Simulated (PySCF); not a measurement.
```xyz
16
charge 0, multiplicity 1
C    -0.8043    2.7721    0.0921
O     0.1769    1.7567    0.2199
Ga    0.0104    0.0103    0.0035
O     1.3971   -1.0615    0.2264
C     2.7393   -0.7618    0.5694
O    -1.5633   -0.6658   -0.4303
C    -1.9386   -2.0119   -0.6667
H    -1.7938    2.3693   -0.1349
H    -0.8529    3.3230    1.0350
H    -0.5036    3.4487   -0.7119
H     2.8958    0.3037    0.7505
H     2.9943   -1.3172    1.4756
H     3.3877   -1.0819   -0.2503
H    -2.8039   -2.2374   -0.0377
H    -1.1363   -2.7149   -0.4332
H    -2.2124   -2.1225   -1.7189
```

Describe the molecule in this file.

Formula C3H9GaO3. Its SMILES string is `C[O][Ga]([O]C)[O]C`. Coordination: 3 C tetrahedral; 3 O bent; 1 Ga trigonal planar.

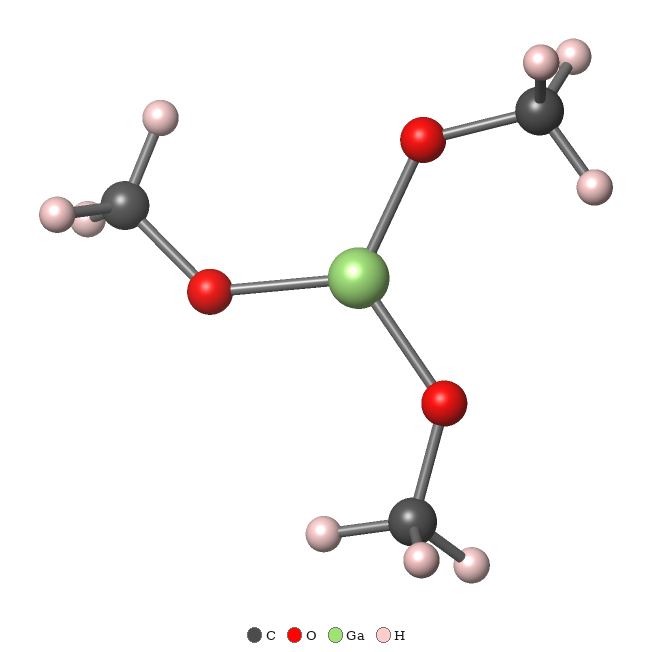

The picture comes from a calculation with PySCF.

Run time: the TDDFT B3LYP/def2-SVPD run behind this (16 atoms in its input) took 41 s on one thread (processor not recorded).
